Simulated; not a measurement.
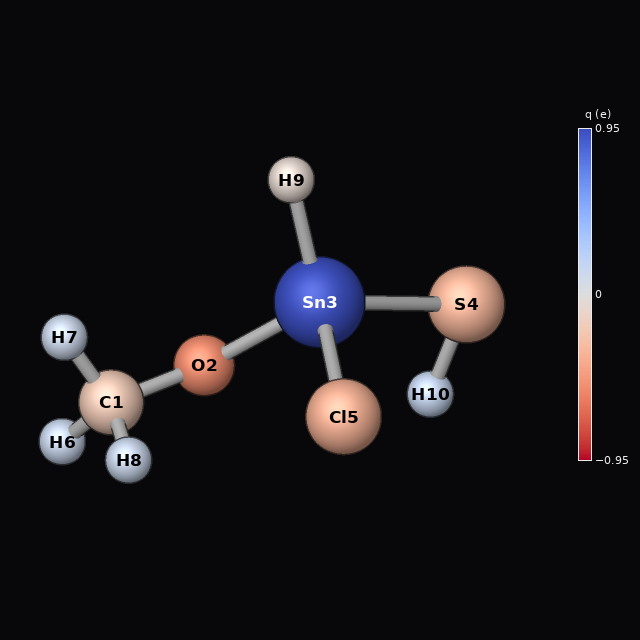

Atoms are coloured by their Mulliken charges. The geometry was computed by an optimisation with PBE0-D4/def2-TZVP. No frequency run is at hand to confirm it as a minimum. Method: RKS ωB97M-V/def2-TZVPP, core potentials on Sn.

Give the Mulliken charges atom by atom.

| atom | value (e) |
| --- | --- |
| C1 | −0.18 |
| O2 | −0.52 |
| Sn3 | 0.92 |
| S4 | −0.32 |
| Cl5 | −0.34 |
| H6 | 0.12 |
| H7 | 0.11 |
| H8 | 0.12 |
| H9 | −0.06 |
| H10 | 0.14 |

Mulliken values depend strongly on the basis set and can even reverse the polarity of a bond.

The wB97M-V/def2-TZVPP single point behind this (10 atoms in its input) needed 20 s of wall time on 2 threads of AMD EPYC 7R13. The host was shared with other jobs. The program was a development build.
